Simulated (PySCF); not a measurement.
C3H11BClN

```tsv
atom	x (Å)	y (Å)	z (Å)
C	1.7351	0.5307	0.4049
C	1.3262	-0.7954	-0.2288
C	-0.0943	-0.7917	-0.8076
B	-1.2851	-0.5110	0.2549
N	-1.5052	1.1094	0.3596
Cl	-2.9376	-1.0197	-0.4314
H	2.7892	0.5112	0.6743
H	1.1661	0.7133	1.3149
H	1.5836	1.3546	-0.2916
H	2.0354	-1.0327	-1.0261
H	1.4021	-1.5823	0.5232
H	-0.2498	-1.7687	-1.2699
H	-0.1287	-0.0702	-1.6307
H	-1.1440	-0.9380	1.3501
H	-2.2771	1.2967	0.9941
H	-1.7667	1.4297	-0.5703
H	-0.6562	1.5761	0.6693
```

Geometry: GFN2-xTB.

The calculation used PBE0/pcSseg-1, SCF density, gas phase, non-relativistic in PySCF.

### Predict the electron density and electron localisation function between the atoms.

C–C (1.53 Å): ρ at the midpoint is about 1.6 e/Å³; the ELF peaks at about 0.95 between the atoms: a covalent bond.
C–H (1.09 Å): ρ is about 2 e/Å³ halfway; the ELF climbs to about 1 towards the hydrogen, as it does in any bond to H: a covalent bond by its length.

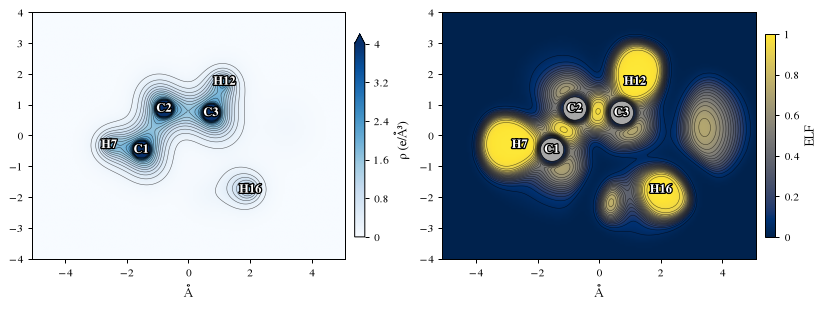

Computed electron density and electron localisation function on the plane of atoms C1, C2 and C3, in this order. Grey discs cover the atomic cores in the ELF map. 

Time and hardware: the PBE0/pcSseg-1 NMR shielding run behind this (17 atoms in its input) needed 29 s of wall time on one thread of Arm Neoverse V1, with a peak memory of 0.75 GiB. The host was shared with other jobs.
